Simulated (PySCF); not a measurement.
```xyz
8
charge 0, multiplicity 1
Si   -0.4215   -0.1792    1.0370
Si    0.0129    0.6018   -1.2657
Cl    1.3253   -0.9778   -0.1103
H    -0.1361   -0.2198   -2.4789
H     1.1490    1.4527   -1.6560
H    -1.6864   -0.8022    0.6473
H    -0.1590    1.1488    1.5920
H    -0.0843   -1.0244    2.2347
```

Geometry: start.

Describe the molecule in this file.

It has 8 atoms: 1 chlorine, 5 hydrogen and 2 silicon (ClH₅Si₂).

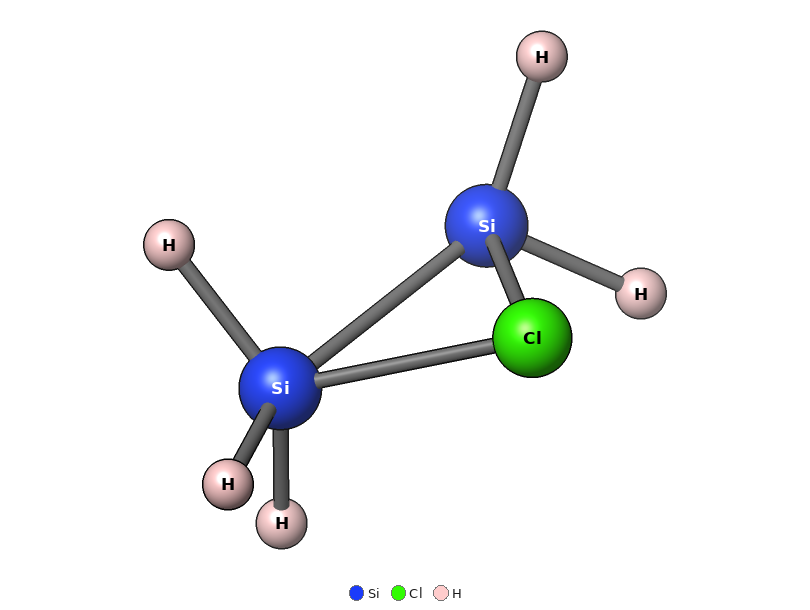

Figure made from data computed with PySCF.

Timing: the PBE0-D4/def2-SVP run behind this (8 atoms in its input) took 74 s on 4 threads of Arm Neoverse N1. The host was shared with other jobs, which can slow a run.
